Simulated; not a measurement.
# What a change does: single-point calculation on C2H6AlBr

System: C2H6AlBr, SMILES C[CH2][AlH][Br].
Method of run A: RKS wB97M-V/def2-SVP.

The geometry comes from this level: PBE0-D4/def2-TZVP. Text and figures count atoms from 1; the logs count them from 0 in places.

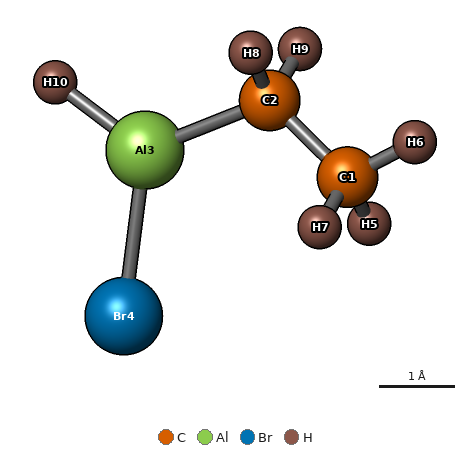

The structure as given in the input (ball-and-stick view, seen at a tilt; atoms are numbered from 1 in the order of the input). Sticks mark near contacts. Bond lengths as drawn: Al–Br 2.27 Å, Al–C 1.95 Å, Al–H 1.58 Å, C–C 1.53 Å and C–H 1.09 to 1.10 Å.

**Input file, run A**
```yaml
crystal:
  periodic: [false, false, false]
  atoms:
    - {symbol: C, position_ang: [-1.018207, 0.797542, 0.236552]}
    - {symbol: C, position_ang: [0.060149, -0.183522, 0.689452]}
    - {symbol: Al, position_ang: [1.251468, -0.894030, -0.678503]}
    - {symbol: Br, position_ang: [0.950549, -0.261846, -2.834758]}
    - {symbol: H, position_ang: [-1.684422, 0.349675, -0.504405]}
    - {symbol: H, position_ang: [-1.636725, 1.135266, 1.073004]}
    - {symbol: H, position_ang: [-0.584556, 1.685171, -0.229899]}
    - {symbol: H, position_ang: [0.699160, 0.271304, 1.458882]}
    - {symbol: H, position_ang: [-0.391936, -1.049861, 1.192104]}
    - {symbol: H, position_ang: [2.437519, -1.900800, -0.399427]}
basis:
  gaussian: {orbitals: def2-SVP}
hamiltonian: {xc: {name: wB97M-V}}
output: {orbitals: {seedname: orbitals}}
```

Hardware: 4 CPU threads, shared host.

**Output (run A)**
```
Functional definition: wB97M-V
  parameter omega = 0.3/bohr
  parameter cx = 0.15
  parameter cx01 = 1.007
  parameter cx10 = 0.259
  parameter css00 = 0.443
  parameter css04 = -1.437
  parameter css10 = -4.535
  parameter css20 = -3.390
  parameter css43 = 4.278
  parameter cos00 = 1.000
  parameter cos10 = 1.358
  parameter cos20 = 2.924
  parameter cos21 = -8.812
  parameter cos60 = -1.390
  parameter cos61 = 9.142
  parameter b = 6.0
  parameter c = 0.01
  gx(w, u) = 1 - cx + cx01*u + cx10*w
  gss(w, u) = css00 + css04*u^4 + css10*w + css20*w^2 + css43*w^4*u^3
  gos(w, u) = cos00 + cos10*w + (cos20 + cos21*u)*w^2 + (cos60 + cos61*u)*w^6
  exchange = spin_sum(e_x_unif_sr(omega)*gx(b97_w, b97_u_x)) + cx*exact_x_sr(omega) + exact_x_lr(omega)
  correlation = spin_sum(e_c_pw_mod_same_spin*gss(b97_w, b97_u_same))
      + integral(e_c_pw_mod_opposite_spin*gos(b97_w_opposite, b97_u_opposite)) + vv10(b, c)
1064 factors; integrals over basis functions are off by at most 1.2e-3 eV
295 factors; integrals over basis functions are off by at most 8.5e-6 eV
mean field evaluation 1: about -78795.5183 eV, gradient 3.6e1 eV
mean field evaluation 2: about -78796.8889 eV, gradient 2.9e1 eV
mean field evaluation 4: about -78798.9612 eV, gradient 7.2e-1 eV
mean field evaluation 8: about -78799.0192 eV, gradient 4.8e-2 eV
mean field evaluation 16: about -78799.0192 eV, gradient 8.9e-5 eV
mean field -78799.01923514 eV, -2895.8105449978 hartree, gradient 2.4e-5 eV, S^2 0.000000; 0 other end points of the search recorded, 0 dependent functions left out
reference -78799.01928071 eV, -2895.8105466724 hartree; 33, 33 occupied and 75, 75 virtual orbitals, 1064 factors
Total energy: -78799.01928071 eV, -2895.8105466724 hartree
```

Run B used a changed input.

**The two runs side by side**

```csv
quantity,run A,run B
outcome,converged,converged
total energy (hartree),−2895.810547,−2896.361102
HOMO (eV),−9.87,−9.95
LUMO (eV),0.49,0.21
basis functions,108,453
wall time (shared host),2.5 s,9 s
```

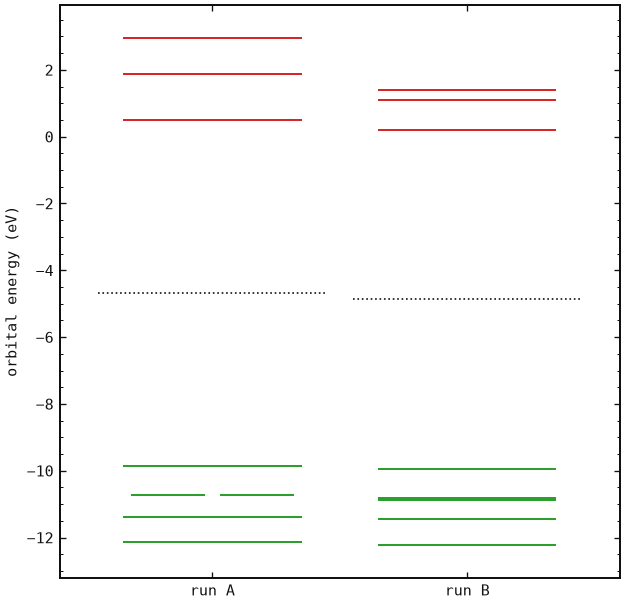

The five highest filled and three lowest empty orbital energies of the two runs; the dotted lines part filled from empty levels. The HOMO–LUMO gap is 10.35 eV in run A and 10.16 eV in run B.

What was changed in the input?

The change (lines with − go, lines with + come):
```diff
-  gaussian: {orbitals: def2-SVP}
+  gaussian: {orbitals: "def2-QZVPP.json"}
```

The total energy of run B is 345.5 kcal/mol lower, which measures the change of settings and not a stability. The HOMO goes from −9.87 to −9.95 eV. The LUMO goes from 0.49 to 0.21 eV. The basis functions go from 108 to 453.

**Output (run B)**
```
Functional definition: wB97M-V
  parameter omega = 0.3/bohr
  parameter cx = 0.15
  parameter cx01 = 1.007
  parameter cx10 = 0.259
  parameter css00 = 0.443
  parameter css04 = -1.437
  parameter css10 = -4.535
  parameter css20 = -3.390
  parameter css43 = 4.278
  parameter cos00 = 1.000
  parameter cos10 = 1.358
  parameter cos20 = 2.924
  parameter cos21 = -8.812
  parameter cos60 = -1.390
  parameter cos61 = 9.142
  parameter b = 6.0
  parameter c = 0.01
  gx(w, u) = 1 - cx + cx01*u + cx10*w
  gss(w, u) = css00 + css04*u^4 + css10*w + css20*w^2 + css43*w^4*u^3
  gos(w, u) = cos00 + cos10*w + (cos20 + cos21*u)*w^2 + (cos60 + cos61*u)*w^6
  exchange = spin_sum(e_x_unif_sr(omega)*gx(b97_w, b97_u_x)) + cx*exact_x_sr(omega) + exact_x_lr(omega)
  correlation = spin_sum(e_c_pw_mod_same_spin*gss(b97_w, b97_u_same))
      + integral(e_c_pw_mod_opposite_spin*gos(b97_w_opposite, b97_u_opposite)) + vv10(b, c)
1608 factors; their error is unknown
376 factors; integrals over basis functions are off by at most 1.5e-5 eV
mean field evaluation 1: about -78808.3804 eV, gradient 4.9e1 eV
mean field evaluation 2: about -78810.0321 eV, gradient 4.0e1 eV
mean field evaluation 4: about -78813.8904 eV, gradient 1.0e0 eV
mean field evaluation 8: about -78814.0006 eV, gradient 3.2e-2 eV
mean field -78814.00058498 eV, -2896.3610994498 hartree, gradient 6.6e-5 eV, S^2 0.000000; 0 other end points of the search recorded, 0 dependent functions left out
reference -78814.00065087 eV, -2896.3611018711 hartree; 33, 33 occupied and 420, 420 virtual orbitals, 1608 factors
Total energy: -78814.00065087 eV, -2896.3611018711 hartree
```
